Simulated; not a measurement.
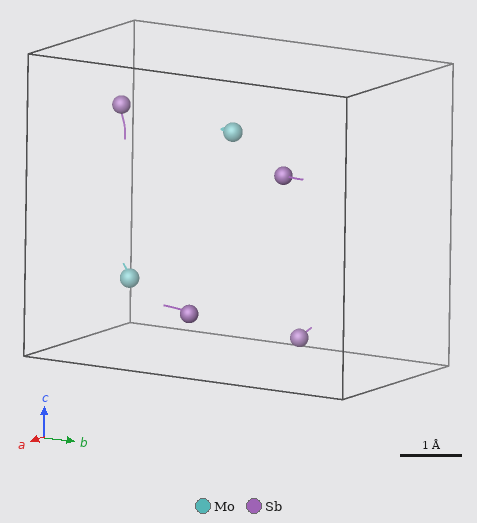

First-principles dynamics of an amorphous cell of composition Sb2Mo (6 atoms in the cell), 90 fs long. Lines trace each atom's path, in the colour of its element; spheres stand at the starting positions. Seen slightly off an axis in the simulation cell.

These are results of DFT, PAW plane waves, PBE, not measurements. Settings: plane-wave cutoff 420 eV; k-point mesh 3 × 3 × 3; Fermi-Dirac smearing 0.1 eV; constant energy (NVE); velocities drawn for 300 K; time step 1.5 fs.

> What do the traces tell about the motion?

Root-mean-square distances from the starting positions over the second half, with the common drift of all atoms taken out: Sb 0.40 Å, Mo 0.19 Å. The run lasts only 90 fs, too short to tell vibration from diffusion.

Limits of the set-up: the k-point mesh may be coarse for a cell with partly filled bands; the periodic images lie only 5.0 Å apart, so the values are limited by the cell's size.

Cost: 5 min on 2 threads of Arm Neoverse N1, with other jobs on the host, peak memory 0.51 GiB.
